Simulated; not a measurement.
# LiLu: one candidate of a structure search, part 2 of 2

Where does this trial cell of LiLu go when cell and atoms are let free?

DFT PBE, scalar-relativistic, plane waves, PAW. The steps go on from the part before.

**4. Relaxation on the finer mesh**

The end of the coarse run is made exact in the group found at a tolerance of 0.06 Å and reduced to its primitive cell.

input.yaml

```yaml
crystal:
  lattice:
    - [0.0, 2.9403867011, 2.9403867011]
    - [2.9403867011, 0.0, 2.9403867011]
    - [2.9403867011, 2.9403867011, 0.0]
  atoms:
    - { symbol: Li, position: [0.5, 0.5, 0.5] }
    - { symbol: Lu, position: [0.0, 0.0, 0.0] }
basis:
  ecutwfc: 420
kpoints:
  mp_grid: { grid: [16, 16, 16] }
hamiltonian:
  xc: pbe
scf:
  occupations: { method: gaussian, width: 0.1 }
output:
  forces: true
  stress: true
  eigenvalues: true
  write_density: true
  write_potential: true
  elf: true
  volumetric_format: npy
relax:
  adjacent_minimum: "off"
  f_tol: 0.01
  max_steps: 80
  cell: { stress_tol: 0.05 }
```

Command:

```bash
dft run input.yaml --threads 1 --pin off --max-ram 2048MiB --backend cpu --events-out ev --progress --plain --runs-dir out
```

The log of the run, shortened:

```text
Warning: RAYON_NUM_THREADS=1 ignored (pool sized by the plan → 1); use --threads N
[...]
Pseudopotentials: kind: paw
Pseudopotential: Li, paw, valence charge 3, recommended cutoff 420 eV (normal), Li.paw
Pseudopotential: Lu, paw, valence charge 25, recommended cutoff 420 eV (normal), Lu.paw
Functional definition: PBE
[...]
Crystal: 2 atoms, lattice volume = 50.844 Å³
Basis set: ecut = 420 eV, 965 PW (Γ), exchange–correlation on 60×60×60 points (8 copies of the dense FFT grid, shifted against one another)
Bands: 18, of which v1, the nominal top of the filled ones, is band 14 counted from 1 (13 counted from 0)
Symmetry: 48 space group operations
Space group: Fm-3m (ITA 225), of the structure as read, at distance tolerance 3.7e-5 Å
k-points: 145 of 4096
[...]
SCF iter   1: F=—  HF=-14936.039529 eV  |F-HF|=—  |Δ(HF+E_count)|=         —  Δρ=2.61e-3  dr2=2.54e-3  ethr=1.77e-3  ⟨swp⟩=5.2  Hψ=13651  notcnv=0
[...]
        0.000261       0.000000       0.000000
        0.000000       0.000261       0.000000
       -0.000000       0.000000       0.000261
  P = ⅓ Tr σ = 0.0003 GPa (0.003 kbar)
--- Band table (eV; the first three rows and the last of 145) ---
  k-point 0: bands = ["-48.8517", "-37.9222", "-19.4490", "-19.4490", "-19.4490", "2.4309", "2.4309", "2.4309", "2.4425", "2.4605", "2.4605", "2.4605", "3.1798", "9.7629", "9.7629", "9.7629", "10.7814", "10.7814"]
[...]
--- Relaxed structure (3 steps of the walk, 3 accepted, 1 SCFs on fresh bases) ---
  F+E_penalty+E_count = -14936.03640772 eV   max|allowed force component| = 1.446e-30 eV/Å   (the final SCF, on the basis selected at the relaxed cell)
  cell:  # Å, volume = 51.1200 Å³
    - [4.585840272703926e-34, 2.945689327237653, 2.945689327237653]
    - [2.945689327237653, 4.58583482960603e-34, 2.945689327237653]
    - [2.945689327237653, 2.945689327237653, -4.076292183218577e-34]
  atoms:
    - { symbol: Li, position: [0.5, 0.5, 0.5] }
    - { symbol: Lu, position: [-4.2642712271107315e-38, -1.0660678080458965e-38, 2.6651695174030135e-37] }
```

Run time: 42 s. Hardware: 1 thread of Intel Xeon Platinum 8488C (Sapphire Rapids), shared host; peak memory 0.49 GiB.

The steps of the relaxation:

| step | energy from step 1 (eV/cell) | largest force component (eV/Å) | pressure (GPa) | volume (Å³) |
| --- | --- | --- | --- | --- |
| 1 | 0.0000 | 0.0000 | 0.16 | 50.84 |
| 2 | -0.0001 | 0.0000 | -0.06 | 51.23 |
| 3 | -0.0001 | 0.0000 | 0.00 | 51.12 |
| 4 | -0.0001 | 0.0000 | 0.00 | 51.12 |

Step 1 is the start. Step 4 repeats the geometry before it on a plane-wave basis chosen anew for that cell, so its energy need not be comparable with the rows above.

Lengths and angles in the start's conventional setting:

|  | before | after | change |
| --- | --- | --- | --- |
| a (Å) | 5.881 | 5.891 | +0.2 % |
| b (Å) | 5.881 | 5.891 | +0.2 % |
| c (Å) | 5.881 | 5.891 | +0.2 % |
| volume (Å³/atom) | 25.42 | 25.56 | +0.5 % |
| shortest distance (Å) | 2.940 | 2.946 | +0.2 % |
| space group (0.01 Å) | Fm-3m | Fm-3m | same |

Forces and stress were held to the start's 48 operations: a distortion of lower symmetry was not tested.

Axes a, b and c in the maps are those of this run's conventional cell (a, b, c = 5.891, 5.891, 5.891 Å).

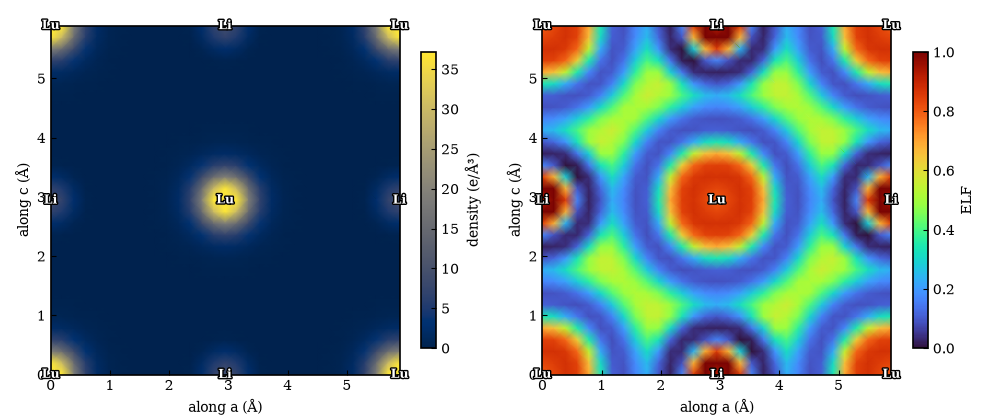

Density (left) and ELF (right) in a lattice plane of the grid's cell (edges 5.89 and 5.89 Å, at 0.000 of the third edge), which holds Li and Lu. Only atoms in the plane are labelled; the density scale stops at 37.16 e/Å³. Both are smooth fields of the valence electrons: close to the nuclei they are not physical.

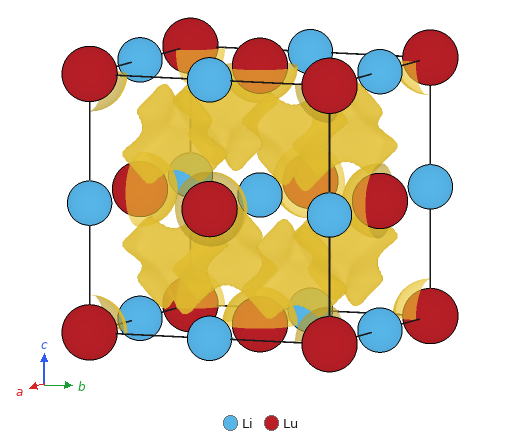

Surface of ELF = 0.58, drawn in one cell.

Outside the cores ELF peaks at 0.64 between the atoms, 2.4 Å from Li.

**5. What came out**

This closing draws on all 2 parts. Changes of volume or cell count from the first structure of part 1.

| quantity | value |
| --- | --- |
| symmetry at the end (tolerance 0.05 Å) | space group Fm-3m (No. 225) |
| conventional cell | a = 5.891 Å, b = 5.891 Å, c = 5.891 Å, α = 90.00°, β = 90.00°, γ = 90.00° |
| volume | 25.56 Å³/atom |
| energy over the elements | +0.54 eV/atom |
| gap on the mesh | none (metal) |

What this shows: The space group Fm-3m (No. 225) is kept, and the volume per atom grows by 81.5 % from the first guess. With a positive formation energy it can't be a ground state. No finished test with a distortion of lower symmetry is shown, so the end may be a saddle point. The runs treat Lu without spin-orbit coupling.
